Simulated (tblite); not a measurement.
C$_{5}$H$_{17}$NSi$_{3}$: frequency calculation

C$_{5}$H$_{17}$NSi$_{3}$, computed with GFN2-xTB harmonic vibrations, gas phase (tblite 0.8.0).

It belongs to a series of runs on one base structure; here: H on Si replaced by N-pyrrolidinyl.

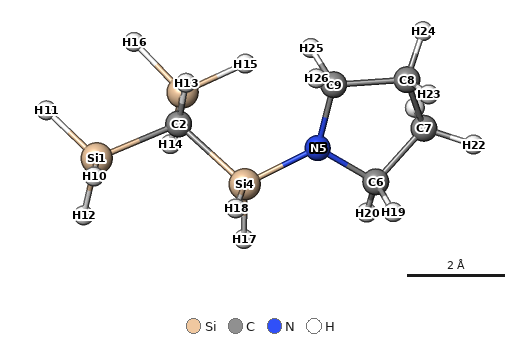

The input geometry (ball-and-stick view, seen at a tilt; atoms are numbered from 1 in the order of the input).

Input:
```
{"job": {"kind": "ir", "xc": "GFN2-xTB", "basis": "xTB"}, "charge": 0, "multiplicity": 1}
Si    -3.668765     0.697397     0.530594
C     -1.846919     0.753936     0.006024
Si    -1.643575     0.979965    -1.869699
Si    -0.904352    -0.756614     0.673131
N      0.760770    -0.567535     0.330392
C      1.681996    -1.666138     0.140309
C      2.961852    -0.995201    -0.345336
C      2.980656     0.273730     0.502712
C      1.500889     0.660274     0.569628
H     -3.779403     0.651563     1.991912
H     -4.369705     1.897697     0.061429
H     -4.324457    -0.487381    -0.024981
H     -1.411985     1.637918     0.481732
H     -2.254994    -0.139695    -2.589157
H     -0.231020     1.074421    -2.256302
H     -2.294320     2.226156    -2.296427
H     -1.307589    -1.997335     0.006270
H     -1.174030    -0.886304     2.122988
H      1.871265    -2.199076     1.084140
H      1.270648    -2.380051    -0.574218
H      2.870444    -0.740092    -1.401623
H      3.844284    -1.616356    -0.202962
H      3.355661     0.043297     1.500942
H      3.594201     1.064447     0.074925
H      1.253746     1.390509    -0.210187
H      1.243655     1.103081     1.537103
```

The first line tells a small driver script what to run in tblite; the rest is the geometry in Å.

Hardware: 1 CPU thread, shared host.

Launched with:
```bash
OMP_NUM_THREADS=1 python <driver script> task.json out
```

The program's output:
```
mode    cm-1     km/mol
  1      20.0      0.06
  2      41.3      0.11
  3      48.9      0.01
  4      87.5      0.03
  5     106.2      0.15
  6     113.2      0.19
  7     150.4      1.76
  8     158.3      2.65
  9     179.0      1.22
 10     216.9      1.40
 11     243.6      3.92
 12     252.9      0.68
 13     450.8     18.12
 14     479.7     36.59
 15     497.4     21.59
 16     505.1     18.26
 17     517.2     14.90
 18     531.7     31.20
 19     575.9      1.59
 20     603.4     31.87
 21     665.6    129.44
 22     729.6    317.49
 23     767.5     66.60
 24     775.7     32.48
 25     782.0    278.98
 26     793.1    161.30
 27     795.2    139.33
 28     799.6    428.72
 29     812.8    521.49
 30     819.6    209.91
 31     845.2    175.22
 32     850.5    235.93
 33     866.3     21.35
 34     895.1      9.63
 35     943.6      2.99
 36     987.2      2.19
 37    1010.7      3.28
 38    1067.2     76.30
 39    1076.5     63.55
 40    1080.3     54.10
 41    1108.3     22.32
 42    1129.2     15.82
 43    1147.3     22.59
 44    1185.3     39.31
 45    1208.2     64.72
 46    1221.0     19.00
 47    1241.7     68.92
 48    1289.2      0.77
 49    1313.1      0.82
 50    1319.8      3.04
 51    1328.9     52.43
 52    1476.3      0.69
 53    1486.3      0.45
 54    1502.0      2.65
 55    1509.2      0.53
 56    2107.6    319.27
 57    2201.6    204.73
 58    2221.6    257.61
 59    2227.8    616.75
 60    2235.0    133.95
 61    2239.5     57.99
 62    2246.7    210.08
 63    2262.2    811.35
 64    2844.4     85.27
 65    2884.2     49.06
 66    2914.4     31.20
 67    2926.3     59.42
 68    2975.8     43.54
 69    2982.4      6.70
 70    2997.6     83.77
 71    3011.1     42.54
 72    3015.1     60.99
```

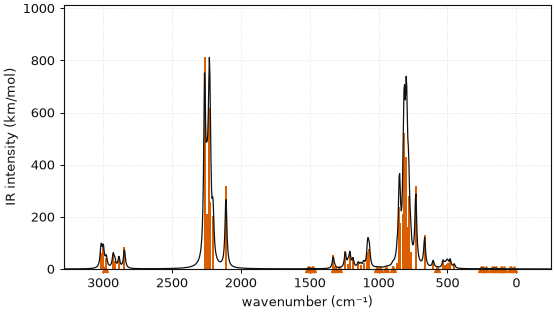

Harmonic infrared spectrum, unscaled: sticks (degenerate modes added up, dark ones marked on the axis) with a Lorentzian envelope of 16 cm⁻¹ full width, scaled to the tallest stick. 72 modes from 20 to 3015 cm⁻¹, none imaginary. The strongest line is at 2262 cm⁻¹ (811 km/mol).

Key numbers:

- outcome: converged
- total energy: −748.5510 eV
- zero-point energy: 124.2330 kcal/mol
- wall time: 1.6 s
- peak memory: 0.18 GiB

Hardware used: one thread of Arm Neoverse V2. The machine was shared with other jobs.
